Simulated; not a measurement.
Si₂NH₅S₂: geometry relaxation

Si₂NH₅S₂, computed with RKS PBE0/6-31G.

It belongs to a series of runs on one base structure; here: end point A relaxed. Figures and captions count atoms from 1; the log counts them from 0 in places.

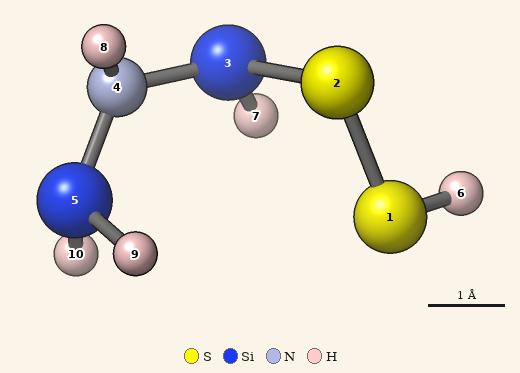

*The structure as given in the input (ball-and-stick view, seen at a tilt; atoms are numbered from 1 in the order of the input).*

The input
```yaml
crystal:
  periodic: [false, false, false]
  atoms:
    - { symbol: S, position_ang: [-0.8925, 2.0771, 1.0542] }
    - { symbol: S, position_ang: [0.4372, 0.8409, 1.8629] }
    - { symbol: Si, position_ang: [-0.1594, -0.9989, 0.8654] }
    - { symbol: "N", position_ang: [0.9664, -1.2346, -0.3361] }
    - { symbol: Si, position_ang: [0.7948, -0.5457, -1.7845] }
    - { symbol: H, position_ang: [-1.988, 1.8892, 1.8428] }
    - { symbol: H, position_ang: [-1.5357, -0.9883, 0.5104] }
    - { symbol: H, position_ang: [1.8884, -1.2378, -0.0039] }
    - { symbol: H, position_ang: [1.0836, 0.9266, -1.6074] }
    - { symbol: H, position_ang: [-0.5118, -0.7798, -2.4009] }
basis:
  gaussian: { orbitals: "6-31G" }
hamiltonian:
  xc: pbe0
relax:
  f_tol: 0.015
  max_steps: 40
```

Launched with:
```bash
dft run input.yaml --threads 1 --pin off --max-ram 2048MiB --backend cpu --events-out ev --progress --plain --runs-dir out
```

What the program printed
```
The last accepted step is kept in [file] (removed where the run ends without a failure and the disk answers)
Engine: dft, aarch64-unknown-linux-gnu
Functional definition: PBE0
  parameter a = 0.25
  parameter kappa = 0.804
  parameter beta = 0.06672455060314922
  exchange = (1 - a)*pbe_x(kappa = kappa, mu = beta*pi^2/3) + a*exact_x
  correlation = pbe_c(beta = beta)
910 factors; integrals over basis functions are off by at most 1.7e-4 eV
mean field evaluation 1: about -38965.9965 eV, gradient 5.4e1 eV
mean field evaluation 2: about -38942.1779 eV, gradient 1.0e2 eV
mean field evaluation 4: about -38968.2587 eV, gradient 2.4e1 eV
mean field evaluation 8: about -38972.2448 eV, gradient 1.7e-1 eV
mean field evaluation 16: about -38972.2389 eV, gradient 5.5e-5 eV
mean field -38972.23890591 eV, -1432.2033634599 hartree, gradient 8.7e-6 eV, S^2 0.000000; 0 other end points of the search recorded, 0 dependent functions left out
the calculation of the forces begins
reference -38972.23893657 eV, -1432.2033645865 hartree; 36, 36 occupied and 35, 35 virtual orbitals, 910 factors
relax step   1: F+E_penalty+E_count = -38972.23890591 eV  Δ(F+E_penalty+E_count) = +0.000e0 eV  max|allowed force component| = 4.888e0 eV/Å  Δτ_max = 0.0000 Å  (29 SCF iters, accepted)
these checks for a lower state are left out or cut short: starts, cluster_reference, orbital_swaps, neighbouring_geometries, increment
910 factors; integrals over basis functions are off by at most 1.8e-4 eV
mean field -38973.88151257 eV, -1432.2637281412 hartree, gradient 2.6e-5 eV, S^2 0.000000; 0 other end points of the search recorded, 0 dependent functions left out
[... from here on the field's lines of each further geometry are left out, up to the last ...]
relax step   2: F+E_penalty+E_count = -38973.88151257 eV  Δ(F+E_penalty+E_count) = -1.643e0 eV  max|allowed force component| = 2.176e0 eV/Å  Δτ_max = 0.1942 Å  (31 SCF iters, accepted)
relax step   3: F+E_penalty+E_count = -38974.39522505 eV  Δ(F+E_penalty+E_count) = -5.137e-1 eV  max|allowed force component| = 1.251e0 eV/Å  Δτ_max = 0.1946 Å  (31 SCF iters, accepted)
relax step   4: F+E_penalty+E_count = -38974.51168902 eV  Δ(F+E_penalty+E_count) = -1.165e-1 eV  max|allowed force component| = 9.430e-1 eV/Å  Δτ_max = 0.2000 Å  (32 SCF iters, accepted)
relax step   5: F+E_penalty+E_count = -38974.62859146 eV  Δ(F+E_penalty+E_count) = -1.169e-1 eV  max|allowed force component| = 9.265e-1 eV/Å  Δτ_max = 0.1769 Å  (31 SCF iters, accepted)
relax step   6: F+E_penalty+E_count = -38974.71255989 eV  Δ(F+E_penalty+E_count) = -8.397e-2 eV  max|allowed force component| = 5.238e-1 eV/Å  Δτ_max = 0.1998 Å  (31 SCF iters, accepted)
relax step   7: F+E_penalty+E_count = -38974.82577178 eV  Δ(F+E_penalty+E_count) = -1.132e-1 eV  max|allowed force component| = 6.098e-1 eV/Å  Δτ_max = 0.1954 Å  (31 SCF iters, accepted)
relax step   8: F+E_penalty+E_count = -38975.05361603 eV  Δ(F+E_penalty+E_count) = -2.278e-1 eV  max|allowed force component| = 7.730e-1 eV/Å  Δτ_max = 0.1951 Å  (30 SCF iters, accepted)
relax step   9: F+E_penalty+E_count = -38975.30247018 eV  Δ(F+E_penalty+E_count) = -2.489e-1 eV  max|allowed force component| = 8.236e-1 eV/Å  Δτ_max = 0.1938 Å  (29 SCF iters, accepted)
relax step  10: F+E_penalty+E_count = -38975.41737025 eV  Δ(F+E_penalty+E_count) = -1.149e-1 eV  max|allowed force component| = 7.223e-1 eV/Å  Δτ_max = 0.1898 Å  (28 SCF iters, accepted)
relax step  11: F+E_penalty+E_count = -38975.48431824 eV  Δ(F+E_penalty+E_count) = -6.695e-2 eV  max|allowed force component| = 1.334e0 eV/Å  Δτ_max = 0.2000 Å  (29 SCF iters, accepted)
relax step  12: F+E_penalty+E_count = -38975.51799609 eV  Δ(F+E_penalty+E_count) = -3.368e-2 eV  max|allowed force component| = 8.545e-1 eV/Å  Δτ_max = 0.1999 Å  (35 SCF iters, accepted)
relax step  13: F+E_penalty+E_count = -38975.62654968 eV  Δ(F+E_penalty+E_count) = -1.086e-1 eV  max|allowed force component| = 6.926e-1 eV/Å  Δτ_max = 0.1950 Å  (35 SCF iters, accepted)
relax step  14: F+E_penalty+E_count = -38975.78549632 eV  Δ(F+E_penalty+E_count) = -1.589e-1 eV  max|allowed force component| = 4.087e-1 eV/Å  Δτ_max = 0.2000 Å  (30 SCF iters, accepted)
relax step  15: F+E_penalty+E_count = -38975.97668359 eV  Δ(F+E_penalty+E_count) = -1.912e-1 eV  max|allowed force component| = 1.065e0 eV/Å  Δτ_max = 0.1901 Å  (34 SCF iters, accepted)
relax step  16: F+E_penalty+E_count = -38976.17295802 eV  Δ(F+E_penalty+E_count) = -1.963e-1 eV  max|allowed force component| = 1.236e0 eV/Å  Δτ_max = 0.1939 Å  (30 SCF iters, accepted)
relax step  17: F+E_penalty+E_count = -38976.34238707 eV  Δ(F+E_penalty+E_count) = -1.694e-1 eV  max|allowed force component| = 9.626e-1 eV/Å  Δτ_max = 0.1986 Å  (29 SCF iters, accepted)
relax step  18: F+E_penalty+E_count = -38976.46698387 eV  Δ(F+E_penalty+E_count) = -1.246e-1 eV  max|allowed force component| = 3.676e-1 eV/Å  Δτ_max = 0.1983 Å  (29 SCF iters, accepted)
relax step  19: F+E_penalty+E_count = -38976.53577110 eV  Δ(F+E_penalty+E_count) = -6.879e-2 eV  max|allowed force component| = 3.007e-1 eV/Å  Δτ_max = 0.1987 Å  (29 SCF iters, accepted)
relax step  20: F+E_penalty+E_count = -38976.57234560 eV  Δ(F+E_penalty+E_count) = -3.657e-2 eV  max|allowed force component| = 3.269e-1 eV/Å  Δτ_max = 0.2000 Å  (29 SCF iters, accepted)
relax step  21: F+E_penalty+E_count = -38976.60626833 eV  Δ(F+E_penalty+E_count) = -3.392e-2 eV  max|allowed force component| = 1.529e-1 eV/Å  Δτ_max = 0.1892 Å  (27 SCF iters, accepted)
relax step  22: F+E_penalty+E_count = -38976.63954542 eV  Δ(F+E_penalty+E_count) = -3.328e-2 eV  max|allowed force component| = 2.820e-1 eV/Å  Δτ_max = 0.1955 Å  (28 SCF iters, accepted)
relax step  23: F+E_penalty+E_count = -38976.65723217 eV  Δ(F+E_penalty+E_count) = -1.769e-2 eV  max|allowed force component| = 4.480e-1 eV/Å  Δτ_max = 0.1950 Å  (28 SCF iters, accepted)
relax step  24: F+E_penalty+E_count = -38976.68511923 eV  Δ(F+E_penalty+E_count) = -2.789e-2 eV  max|allowed force component| = 3.694e-1 eV/Å  Δτ_max = 0.1996 Å  (27 SCF iters, accepted)
relax step  25: F+E_penalty+E_count = -38976.70043684 eV  Δ(F+E_penalty+E_count) = -1.532e-2 eV  max|allowed force component| = 7.413e-2 eV/Å  Δτ_max = 0.0805 Å  (28 SCF iters, accepted)
relax step  26: F+E_penalty+E_count = -38976.69232410 eV  Δ(F+E_penalty+E_count) = +8.113e-3 eV  max|allowed force component| = 1.798e-1 eV/Å  Δτ_max = 0.0964 Å  (28 SCF iters, rejected (line search))
relax step  27: F+E_penalty+E_count = -38976.70259650 eV  Δ(F+E_penalty+E_count) = -2.160e-3 eV  max|allowed force component| = 1.900e-2 eV/Å  Δτ_max = 0.0463 Å  (28 SCF iters, accepted)
relax step  28: F+E_penalty+E_count = -38976.70302888 eV  Δ(F+E_penalty+E_count) = -4.324e-4 eV  max|allowed force component| = 3.545e-2 eV/Å  Δτ_max = 0.0325 Å  (27 SCF iters, accepted)
relax step  29: F+E_penalty+E_count = -38976.70336606 eV  Δ(F+E_penalty+E_count) = -3.372e-4 eV  max|allowed force component| = 3.110e-2 eV/Å  Δτ_max = 0.0488 Å  (28 SCF iters, accepted)
relax step  30: F+E_penalty+E_count = -38976.70346864 eV  Δ(F+E_penalty+E_count) = -1.026e-4 eV  max|allowed force component| = 2.881e-2 eV/Å  Δτ_max = 0.0107 Å  (28 SCF iters, accepted)
relax step  31: F+E_penalty+E_count = -38976.70359308 eV  Δ(F+E_penalty+E_count) = -1.244e-4 eV  max|allowed force component| = 1.578e-2 eV/Å  Δτ_max = 0.0083 Å  (23 SCF iters, accepted)
relax step  32: F+E_penalty+E_count = -38976.70381874 eV  Δ(F+E_penalty+E_count) = -2.257e-4 eV  max|allowed force component| = 1.056e-2 eV/Å  Δτ_max = 0.0215 Å  (29 SCF iters, accepted)
relax step  33: F+E_penalty+E_count = -38976.70403264 eV  Δ(F+E_penalty+E_count) = -2.139e-4 eV  max|allowed force component| = 2.369e-2 eV/Å  Δτ_max = 0.0348 Å  (29 SCF iters, accepted)
relax step  34: F+E_penalty+E_count = -38976.70411256 eV  Δ(F+E_penalty+E_count) = -7.992e-5 eV  max|allowed force component| = 2.889e-2 eV/Å  Δτ_max = 0.0357 Å  (29 SCF iters, accepted)
relax step  35: F+E_penalty+E_count = -38976.70413945 eV  Δ(F+E_penalty+E_count) = -2.689e-5 eV  max|allowed force component| = 2.471e-2 eV/Å  Δτ_max = 0.0023 Å  (20 SCF iters, accepted)
the calculation of the forces begins
reference -38976.70420086 eV, -1432.3674600224 hartree; 36, 36 occupied and 35, 35 virtual orbitals, 910 factors
relax step  36: F+E_penalty+E_count = -38976.70417069 eV  Δ(F+E_penalty+E_count) = -3.123e-5 eV  max|allowed force component| = 1.090e-2 eV/Å  Δτ_max = 0.0041 Å  (23 SCF iters, accepted)
```

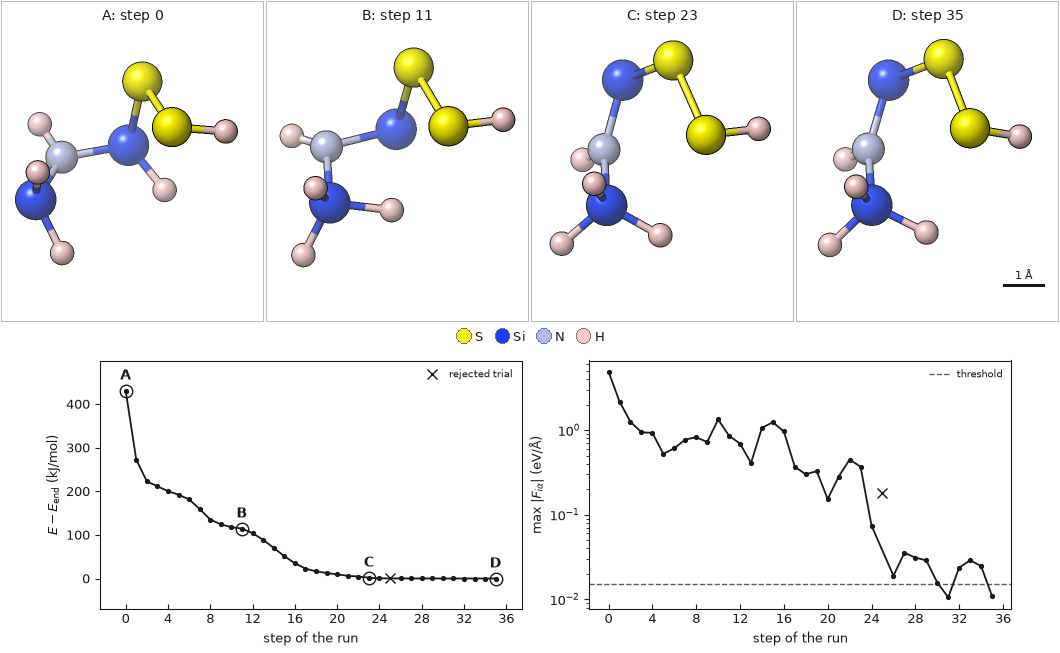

*Frames of the relaxation (ball-and-stick view, seen at a tilt) above the curves, on which the letters mark them (the first geometry is step 0 here and step 1 in the log).*

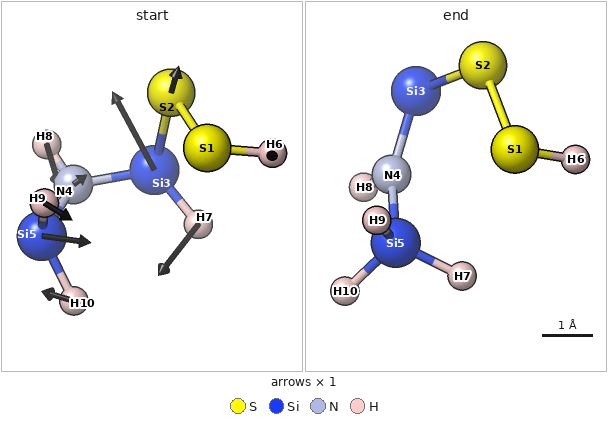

*Before (left) and after (right) the relaxation, at one scale (ball-and-stick view, seen at a tilt). The black arrows give the displacements, at true length.*

Si3 moves most after the best rigid fit: 1.81 Å. By element the largest moves are Si 1.81 Å, H 1.68 Å, S 0.60 Å, N 0.35 Å. Among the contacts that change: Si3–H7 1.421 → 4.066 Å, Si5–H7 3.301 → 1.498 Å, S1–S2 1.988 → 2.255 Å, N4–Si5 1.613 → 1.818 Å. New bonds form: Si5–H7 (3.30 → 1.50 Å). Bonds break: Si3–H7 (1.42 → 4.07 Å). Among the angles that change: Si3–N4–Si5 121.1° → 139.5°, S1–S2–Si3 99.0° → 116.9°, N4–Si5–H10 113.9° → 103.7°. The energy falls by 430.8 kJ/mol in 35 geometry steps. Largest force component: 4.9 eV/Å at the start, 0.011 eV/Å at the end. The line search rejected the trial step at point 25 (counted from 0) and went back. (Atoms are counted from 1 in the order of the input.)

```
910 factors; integrals over basis functions are off by at most 1.6e-4 eV
mean field -38976.70417069 eV, -1432.3674589137 hartree, gradient 1.8e-5 eV, S^2 0.000000; 1 other end points of the search recorded, 0 dependent functions left out
the calculation of the forces begins
reference -38976.70420086 eV, -1432.3674600224 hartree; 36, 36 occupied and 35, 35 virtual orbitals, 910 factors
Total energy: -38976.70420086 eV, -1432.3674600224 hartree
Atom 0 at    -0.884558     2.131087     1.079550 Å, force    -0.000254    -0.000852     0.001238 eV/Å
Atom 1 at     0.510556     0.989822     2.434230 Å, force     0.001292    -0.003921    -0.000522 eV/Å
Atom 2 at     1.260458    -1.009406     1.684100 Å, force    -0.002812     0.010210     0.008240 eV/Å
Atom 3 at     0.758250    -1.230977     0.009421 Å, force     0.002531    -0.001656     0.001985 eV/Å
Atom 4 at    -0.002920    -0.282880    -1.342025 Å, force     0.001844    -0.005174     0.000424 eV/Å
Atom 5 at    -2.050040     1.716048     1.686887 Å, force     0.001549     0.000176    -0.000387 eV/Å
Atom 6 at    -1.488348    -0.164175    -1.190877 Å, force     0.000292     0.000071     0.000067 eV/Å
Atom 7 at     1.045299    -2.153577    -0.317435 Å, force    -0.004147     0.001426    -0.010896 eV/Å
Atom 8 at     0.640402     1.059882    -1.473476 Å, force    -0.000243    -0.000123    -0.000091 eV/Å
Atom 9 at     0.293901    -1.107124    -2.567474 Å, force    -0.000053    -0.000157    -0.000057 eV/Å
Dipole moment:    -0.199026    -0.581207    -0.497429 e Å
```

Trajectory as extended XYZ (Å, eV, eV/Å), 10 of the 36 frames kept, from step=1 to step=36
```
10
Properties=species:S:1:pos:R:3:forces:R:3 step=1 energy=-38972.23891
S    -0.8925    2.0771    1.0542   -3.4142   4.0979  -2.3546
S     0.4372    0.8409    1.8629    3.1570  -2.2000   2.8093
Si   -0.1594   -0.9989    0.8654   -0.5721  -0.6872   2.9816
N     0.9664   -1.2346   -0.3361    2.6714  -3.6152   2.1317
Si    0.7948   -0.5457   -1.7845   -0.4240   3.1735  -4.8882
H    -1.9880    1.8892    1.8428   -0.3315   0.1002   0.3575
H    -1.5357   -0.9883    0.5104   -1.5790   0.1019  -0.7751
H     1.8884   -1.2378   -0.0039    1.4318  -1.1941   0.5297
H     1.0836    0.9266   -1.6074   -0.2653   0.4483  -0.4055
H    -0.5118   -0.7798   -2.4009   -0.6740  -0.2253  -0.3865
10
Properties=species:S:1:pos:R:3:forces:R:3 step=5 energy=-38974.62859
S    -1.0957    2.4336    1.0862   -0.1375  -0.1435   0.1483
S     0.3781    0.9586    1.9922   -0.1539   0.1988   0.0612
Si    0.0392   -1.0648    1.0248   -0.3115  -0.2388  -0.3660
N     1.1540   -1.4666   -0.3515    0.9265   0.1228  -0.1378
Si    0.7196   -0.4094   -1.7075   -0.1694  -0.3504   0.4552
H    -2.1931    2.1307    1.8875    0.2873   0.0684  -0.1176
H    -1.2998   -0.9699    0.2584    0.2054   0.1296   0.1450
H     2.0638   -1.9111   -0.1954   -0.7517   0.3082  -0.1918
H     0.8234    1.0835   -1.5231    0.0128  -0.0991  -0.0019
H    -0.5065   -0.8360   -2.4687    0.0920   0.0040   0.0053
10
Properties=species:S:1:pos:R:3:forces:R:3 step=9 energy=-38975.30247
S    -1.0209    2.3750    1.1610   -0.0135  -0.1326   0.0823
S     0.2900    0.8394    2.1556    0.0772   0.2941   0.0629
Si   -0.0887   -1.2443    1.0731    0.3522  -0.5788   0.6246
N     1.2222   -1.3252   -0.2449   -0.1448  -0.2658   0.3019
Si    0.2796   -0.4646   -1.4169   -0.0088  -0.0248  -0.8236
H    -2.0672    2.3296    2.0619    0.0527  -0.0047  -0.0622
H    -0.9220   -0.5450   -0.2644   -0.3680   0.2528  -0.7044
H     2.1032   -1.8101   -0.2339   -0.0593   0.1932  -0.0877
H     0.4939    1.0045   -1.6109   -0.0312  -0.0738  -0.0329
H    -0.2070   -1.2107   -2.6778    0.1435   0.3404   0.6390
10
Properties=species:S:1:pos:R:3:forces:R:3 step=13 energy=-38975.62655
S    -1.1446    2.1857    1.2161   -0.0157  -0.1321   0.2395
S     0.5097    1.0245    2.2320   -0.2447  -0.1094  -0.2413
Si    0.1004   -1.2840    1.4265    0.4186   0.0869   0.0369
N     1.0161   -1.3457   -0.1119    0.2360   0.1912  -0.4267
Si    0.1508   -0.4505   -1.4361    0.1736   0.0711  -0.1225
H    -2.0693    2.1864    2.2503    0.1637  -0.0197  -0.1093
H    -1.2001   -0.2509   -0.7707    0.0785   0.0512  -0.2125
H     1.9563   -1.7111   -0.3104   -0.6926   0.0206   0.3740
H     0.7655    0.8921   -1.7997   -0.1608  -0.2921   0.1104
H    -0.0017   -1.2979   -2.6931    0.0435   0.1323   0.3516
10
Properties=species:S:1:pos:R:3:forces:R:3 step=17 energy=-38976.34239
S    -1.4697    2.0365    1.2203   -0.0619  -0.1129   0.2667
S     0.4829    1.1920    1.9655   -0.2089  -0.2445  -0.0022
Si    0.7392   -1.1777    1.6891    0.2691   0.4090  -0.2354
N     0.8918   -1.3015   -0.0701    0.6799  -0.9626   0.0155
Si    0.1955   -0.3301   -1.4302   -0.2754  -0.0859  -0.0321
H    -2.1289    2.0293    2.4457    0.1585   0.0064  -0.2502
H    -1.1944    0.0755   -1.0416    0.0902   0.0306  -0.0380
H     1.4405   -2.1391   -0.3841   -0.8477   0.8266   0.3623
H     1.0019    0.8605   -1.8167    0.1572   0.1239   0.0207
H     0.1242   -1.2968   -2.5751    0.0390   0.0094  -0.1074
10
Properties=species:S:1:pos:R:3:forces:R:3 step=20 energy=-38976.57235
S    -1.4070    1.7768    1.1310   -0.1058   0.1425  -0.0176
S     0.4434    1.1228    2.2339    0.1138  -0.2027  -0.0134
Si    1.2513   -0.9459    1.6323   -0.0022   0.2279   0.3269
N     0.7778   -1.2595   -0.0261    0.0641  -0.1003  -0.2295
Si    0.1383   -0.3115   -1.4364   -0.0387   0.0678   0.0349
H    -2.1664    1.9799    2.2631    0.0508  -0.0434   0.0032
H    -1.2292    0.2131   -1.1512   -0.0100  -0.0403  -0.0909
H     1.0857   -2.1921   -0.3014   -0.0604  -0.0124  -0.0546
H     1.0753    0.8235   -1.7398   -0.0343  -0.0046   0.0274
H     0.1139   -1.2584   -2.6025    0.0226  -0.0344   0.0135
10
Properties=species:S:1:pos:R:3:forces:R:3 step=24 energy=-38976.68512
S    -0.9920    2.0205    0.9901   -0.0432  -0.0357   0.3694
S     0.5931    1.0768    2.3226   -0.1702   0.0735  -0.2110
Si    1.2511   -0.9848    1.6677    0.1075  -0.1793  -0.0249
N     0.7223   -1.2759    0.0075   -0.0419   0.2294   0.1432
Si    0.0123   -0.2916   -1.3449   -0.0357   0.0219  -0.1518
H    -2.0311    1.7868    1.8789    0.1294   0.0434  -0.1774
H    -1.4892   -0.1870   -1.2757    0.1640  -0.0516  -0.0350
H     0.9706   -2.2158   -0.2945   -0.0115  -0.0491  -0.0019
H     0.6450    1.0733   -1.3516   -0.0533  -0.1515  -0.0408
H     0.4009   -1.0535   -2.5971   -0.0451   0.0990   0.1302
10
Properties=species:S:1:pos:R:3:forces:R:3 step=28 energy=-38976.70303
S    -0.9453    2.0814    1.0566    0.0079   0.0109  -0.0004
S     0.5808    1.0593    2.3630    0.0063  -0.0071  -0.0048
Si    1.2753   -0.9838    1.6697    0.0007   0.0033   0.0167
N     0.7159   -1.2446    0.0191    0.0149  -0.0190  -0.0040
Si    0.0095   -0.2865   -1.3529   -0.0157   0.0354  -0.0035
H    -2.0403    1.7094    1.8048   -0.0136  -0.0047  -0.0005
H    -1.4832   -0.1847   -1.2778   -0.0011   0.0011  -0.0046
H     0.9458   -2.1917   -0.2818    0.0020  -0.0022  -0.0042
H     0.6463    1.0648   -1.4151   -0.0039  -0.0068  -0.0030
H     0.3783   -1.0747   -2.5826    0.0026  -0.0110   0.0083
10
Properties=species:S:1:pos:R:3:forces:R:3 step=32 energy=-38976.70382
S    -0.9178    2.1004    1.0670   -0.0076   0.0094  -0.0045
S     0.5561    1.0334    2.3954    0.0106  -0.0091   0.0062
Si    1.2723   -0.9920    1.6774   -0.0007   0.0024   0.0081
N     0.7312   -1.2359    0.0180   -0.0013   0.0009  -0.0091
Si    0.0035   -0.2806   -1.3469   -0.0006  -0.0083  -0.0020
H    -2.0452    1.6924    1.7463   -0.0017   0.0002  -0.0027
H    -1.4862   -0.1649   -1.2423   -0.0014  -0.0007   0.0017
H     0.9809   -2.1740   -0.2954    0.0019   0.0015  -0.0009
H     0.6494    1.0634   -1.4461    0.0021   0.0027   0.0017
H     0.3388   -1.0935   -2.5704   -0.0012   0.0010   0.0015
10
Properties=species:S:1:pos:R:3:forces:R:3 step=36 energy=-38976.70417
S    -0.8846    2.1311    1.0796   -0.0003  -0.0009   0.0012
S     0.5106    0.9898    2.4342    0.0013  -0.0039  -0.0005
Si    1.2605   -1.0094    1.6841   -0.0028   0.0102   0.0082
N     0.7582   -1.2310    0.0094    0.0025  -0.0017   0.0020
Si   -0.0029   -0.2829   -1.3420    0.0018  -0.0052   0.0004
H    -2.0500    1.7160    1.6869    0.0015   0.0002  -0.0004
H    -1.4883   -0.1642   -1.1909    0.0003   0.0001   0.0001
H     1.0453   -2.1536   -0.3174   -0.0041   0.0014  -0.0109
H     0.6404    1.0599   -1.4735   -0.0002  -0.0001  -0.0001
H     0.2939   -1.1071   -2.5675   -0.0001  -0.0002  -0.0001
```

Results in brief

| quantity | value |
| --- | --- |
| outcome | converged |
| total energy | −38976.7042 eV |
| mean-field energy | −38976.7042 eV |
| largest force (length of the vector) at the end | 0.013 eV/Å |
| hardware | 1 thread of Arm Neoverse V1, 24 GiB of memory available, shared host |
| wall time | 3.2 min |
| peak memory | 0.17 GiB |
